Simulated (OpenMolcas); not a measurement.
**C6H12O2 (butyl acetate): a chain of runs**

Aim: a single-point energy (singlet C6H12O2, HF/ANO-RCC-VDZ), then a single-point energy (singlet C6H12O2, CASSCF(4,4)/ANO-RCC-VDZ), then the energy (singlet C6H12O2, CASPT2(4,4)/ANO-RCC-VDZ), then the energy (triplet C6H12O2, CASPT2(4,4)/ANO-RCC-VDZ) of C6H12O2 and its partners. 

Program for the calculation: OpenMolcas 26.06.

## Step 1: The system as given

C6H12O2 has 20 atoms, charge 0, and is taken as a singlet. As SMILES, `CCCCOC(C)=O`. The shape is that of a GFN2-xTB optimisation.

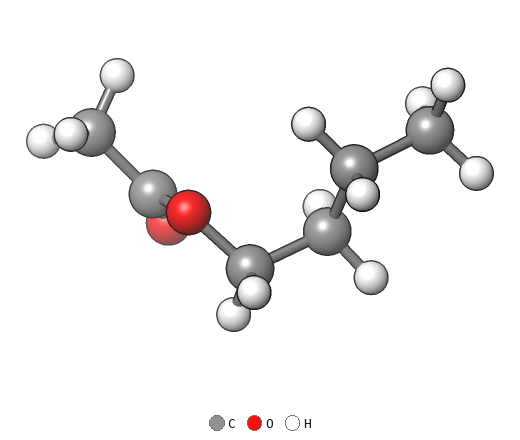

The structure, seen from a chosen angle (carbon grey, oxygen red, hydrogen white).

## Step 2: The energy at HF/ANO-RCC-VDZ (DKH2, RICD fitting) (run 1)

step1.inp

```
&GATEWAY
  Coord
  20
  angstrom
  C        2.173390      -1.678130      -0.999270
  C        1.349160      -1.022990       0.101560
  C       -0.145010      -1.274020      -0.089840
  C       -0.986210      -0.585850       0.982410
  O       -0.813610       0.831000       0.966350
  C       -1.525090       1.524250       0.071070
  C       -1.198290       2.993010       0.150130
  O       -2.314150       1.031670      -0.690970
  H        3.232430      -1.479550      -0.852820
  H        1.883280      -1.293120      -1.974380
  H        2.022420      -2.755520      -0.999070
  H        1.658530      -1.416000       1.072890
  H        1.533440       0.053260       0.105930
  H       -0.459390      -0.907550      -1.069090
  H       -0.351790      -2.344940      -0.047890
  H       -2.046170      -0.813860       0.828480
  H       -0.677560      -0.897260       1.982750
  H       -0.426600       3.215670      -0.584670
  H       -0.827210       3.243270       1.138740
  H       -2.081580       3.576650      -0.092290
  Basis
  ANO-RCC-VDZ
  Group
  NoSym
  RICD

&SEWARD

&SCF
  PrOrbitals
  1 1
```

On the command line:

```sh
$ export MOLCAS_MEM=1860
$ pymolcas step1.inp > step1.log
```

Output:

```text
--- Start Module: gateway ---

                                              &GATEWAY

                       available to each process: 1.9 GB of memory, 1 thread

++    Symmetry information:
      ---------------------

                    Character Table for C1

                             E
                    a        1  x, y, xy, Rz, z, xz, Ry, yz, Rx, I
--

++    Basis set information:
      ----------------------

      Basis set label: C.ANO-RCC...3S2P.

      Electronic valence basis set:
      ------------------
      Associated Effective Charge   6.000000 au
      Associated Actual Charge      6.000000 au
      Nuclear Model: Point charge

[... 141 lines left out ...]
      Nuclear repulsion energy =  391.86277106
[... 43 lines left out ...]
++ Convergence information
                                   SCF        iterations: Energy and convergence statistics
[... 16 lines left out ...]
       Convergence after  12 Iterations
[... 3 lines left out ...]
 *                                             SCF/KS-DFT Program, Final results                                             *
 *                                                       Final Results                                                       *
[... 110 lines left out ...]
++    Molecular properties:
      ---------------------

      Charge (e):
                      =   -0.0000
      Dipole Moment (debye):
      Origin of the operator (angstrom)=   -0.4353    0.2363    0.0560
                   X=  1.6845E+00               Y=  8.7496E-02               Z=  1.2164E+00           Total=  2.0796E+00
      Quadrupole Moment (debye*angstrom):
      Origin of the operator (angstrom)=   -0.4353    0.2363    0.0560
                  XX= -5.7440E+01              XY=  3.2777E-01              XZ= -4.8532E+00              YY= -4.4120E+01
                  YZ= -1.1198E+00              ZZ= -5.4089E+01
      In traceless form (debye*angstrom)
                  XX= -8.3355E+00              XY=  4.9166E-01              XZ= -7.2798E+00              YY=  1.1645E+01
                  YZ= -1.6797E+00              ZZ= -3.3092E+00
--

--- Stop Module: scf /rc=_RC_ALL_IS_WELL_ ---
--- Module scf spent 2 seconds ---

.##################.
.# Happy landing! #.
.##################.

    Timing: Wall=4.65 User=4.26 System=0.32
```

It took 5.1 s on 1 thread of Arm Neoverse V2, shared host; peak memory 0.084 GiB.

## Step 3: The energy at CASSCF(4,4)/ANO-RCC-VDZ (DKH2, RICD fitting) (run 2)

step2.inp

```
>>> EXPORT MOLCAS_PRINT=2

&GATEWAY
  Coord
  20
  angstrom
  C        2.173390      -1.678130      -0.999270
  C        1.349160      -1.022990       0.101560
  C       -0.145010      -1.274020      -0.089840
  C       -0.986210      -0.585850       0.982410
  O       -0.813610       0.831000       0.966350
  C       -1.525090       1.524250       0.071070
  C       -1.198290       2.993010       0.150130
  O       -2.314150       1.031670      -0.690970
  H        3.232430      -1.479550      -0.852820
  H        1.883280      -1.293120      -1.974380
  H        2.022420      -2.755520      -0.999070
  H        1.658530      -1.416000       1.072890
  H        1.533440       0.053260       0.105930
  H       -0.459390      -0.907550      -1.069090
  H       -0.351790      -2.344940      -0.047890
  H       -2.046170      -0.813860       0.828480
  H       -0.677560      -0.897260       1.982750
  H       -0.426600       3.215670      -0.584670
  H       -0.827210       3.243270       1.138740
  H       -2.081580       3.576650      -0.092290
  Basis
  ANO-RCC-VDZ
  Group
  NoSym
  RICD

&SEWARD

&RASSCF
  FileOrb
  $CurrDir/step1.ScfOrb
  Spin
  1
  Nactel
  4 0 0
  Inactive
  30
  Ras2
  4
  OrbListing
  Nothing
```

On the command line:

```sh
$ export MOLCAS_MEM=1860
$ pymolcas step2.inp > step2.log
```

Output:

```text
--- Start Module: gateway ---

                                              &GATEWAY

                       available to each process: 1.9 GB of memory, 1 thread

++    Symmetry information:
      ---------------------

                    Character Table for C1

                             E
                    a        1  x, y, xy, Rz, z, xz, Ry, yz, Rx, I
--

++    Basis set information:
      ----------------------

      Basis set label: C.ANO-RCC...3S2P.

      Electronic valence basis set:
      ------------------
      Associated Effective Charge   6.000000 au
      Associated Actual Charge      6.000000 au
      Nuclear Model: Point charge

[... 141 lines left out ...]
      Nuclear repulsion energy =  391.86277106
[... 78 lines left out ...]
      Molecular orbital  33 of symmetry 1 MO space 2  weight is    0.302182
[... 9 lines left out ...]
      Convergence after 36 iterations
[... 11 lines left out ...]
      energy=    -384.117030
[... 11 lines left out ...]
      *                                                    Final results                                                     *
[... 16 lines left out ...]
      Final state energy(ies):
[... 37 lines left out ...]
      Dipole Moment (debye):
[... 56 lines left out ...]
--

      Average orbitals are written to the RASORB file
      Natural orbitals for root   1 are written to the RASORB.1 file
      Spin density orbitals for root   1 are written to the SPDORB.1 file

--- Stop Module: rasscf /rc=_RC_ALL_IS_WELL_ ---
--- Module rasscf spent 7 seconds ---

.##################.
.# Happy landing! #.
.##################.

    Timing: Wall=10.01 User=9.36 System=0.48
```

Wall time 10 s (1 thread of Arm Neoverse V2, shared host); peak memory 0.084 GiB.

Run 3 isn't shown in full; the table further down has it.

## Step 4: The triplet: the energy at CASPT2(4,4)/ANO-RCC-VDZ (DKH2, RICD fitting, ipea shift 0.25 Eh, pt2 variant SS) (run 4)

step4.inp

```
* C6H12O2 CASPT2
>>> EXPORT MOLCAS_PRINT=2

&GATEWAY
 Coord
 20
 angstrom
 C        2.173390      -1.678130      -0.999270
 C        1.349160      -1.022990       0.101560
 C       -0.145010      -1.274020      -0.089840
 C       -0.986210      -0.585850       0.982410
 O       -0.813610       0.831000       0.966350
 C       -1.525090       1.524250       0.071070
 C       -1.198290       2.993010       0.150130
 O       -2.314150       1.031670      -0.690970
 H        3.232430      -1.479550      -0.852820
 H        1.883280      -1.293120      -1.974380
 H        2.022420      -2.755520      -0.999070
 H        1.658530      -1.416000       1.072890
 H        1.533440       0.053260       0.105930
 H       -0.459390      -0.907550      -1.069090
 H       -0.351790      -2.344940      -0.047890
 H       -2.046170      -0.813860       0.828480
 H       -0.677560      -0.897260       1.982750
 H       -0.426600       3.215670      -0.584670
 H       -0.827210       3.243270       1.138740
 H       -2.081580       3.576650      -0.092290
 Basis
 ANO-RCC-VDZ
 Group
 NoSym
 RICD

&SEWARD

&RASSCF
 FileOrb
 $CurrDir/step2.RasOrb
 Spin
 3
 Nactel
 4 0 0
 Inactive
 30
 Ras2
 4
 OrbListing
 Nothing

&CASPT2
 Imaginary
 0.2
```

On the command line:

```sh
$ export MOLCAS_MEM=1860
$ pymolcas step4.inp > step4.log
```

Output:

```text
--- Start Module: gateway ---

                                              &GATEWAY

                       available to each process: 1.9 GB of memory, 1 thread

++    Symmetry information:
      ---------------------

                    Character Table for C1

                             E
                    a        1  x, y, xy, Rz, z, xz, Ry, yz, Rx, I
--

++    Basis set information:
      ----------------------

      Basis set label: C.ANO-RCC...3S2P.

      Electronic valence basis set:
      ------------------
      Associated Effective Charge   6.000000 au
      Associated Actual Charge      6.000000 au
      Nuclear Model: Point charge

[... 141 lines left out ...]
      Nuclear repulsion energy =  391.86277106
[... 77 lines left out ...]
      No convergence after200 iterations
[... 10 lines left out ...]
      printout of CI-coefficients larger than  0.05 for root  1
[... 1 line left out ...]
      conf/sym  1111     Coeff  Weight
[... 7 lines left out ...]
      *                                                    Final results                                                     *
[... 6 lines left out ...]
      RASSCF energy for state  1                   -383.88333332
[... 12 lines left out ...]
::    RASSCF root number  1 Total energy:   -383.88333332
[... 34 lines left out ...]
      Dipole Moment (debye):
[... 73 lines left out ...]
--

      Average orbitals are written to the RASORB file
      Natural orbitals for root   1 are written to the RASORB.1 file
      Spin density orbitals for root   1 are written to the SPDORB.1 file

--- Stop Module: rasscf /rc=_RC_NOT_CONVERGED_ ---
--- Module rasscf spent 36 seconds ---

.#######################.
.# Convergence problem #.
.#######################.

    Timing: Wall=38.64 User=36.50 System=1.52
```

Wall time 39 s (1 thread of Arm Neoverse V2, shared host); peak memory 0.084 GiB.

The run stopped without converging.

## Step 5: Overview of the runs

```csv
run,level,active rule,inactive,number of roots,partner,energy (Eh),dipole moment (D) of the reference,wall time
1,"HF/ANO-RCC-VDZ (DKH2, RICD fitting)",–,–,–,base,-384.047608,2.08,5.1 s
2,"CASSCF(4,4)/ANO-RCC-VDZ (DKH2, RICD fitting)",frontier window,30,1,base,-384.117030,1.51,10 s
3,"CASPT2(4,4)/ANO-RCC-VDZ (DKH2, RICD fitting, ipea shift 0.25 Eh, pt2 variant SS)",frontier window,30,1,base,-384.822580,1.51,7.2 s
4,"CASPT2(4,4)/ANO-RCC-VDZ (DKH2, RICD fitting, ipea shift 0.25 Eh, pt2 variant SS)",frontier window,30,1,triplet,not converged,–,39 s
```

## Step 6: What came out

```
                                                      quantity          value
                  run 3, CASPT2(4,4)/ANO-RCC-VDZ: total energy  -384.82258 Eh
run 3, CASPT2(4,4)/ANO-RCC-VDZ: dipole moment (CASSCF density)         1.51 D
```

In words: Below the Hartree–Fock energy in this basis: CASSCF(4,4) -69.4 mEh; CASPT2(4,4) -775.0 mEh. Active-space methods hold only the correlation inside their space unless a perturbation or CI step follows. The dipole moment runs from 1.51 D (CASPT2(4,4)/ANO-RCC-VDZ) to 2.08 D (HF/ANO-RCC-VDZ). All runs together took 62 s, the longest 39 s. 1 of the 4 runs gave no usable result.
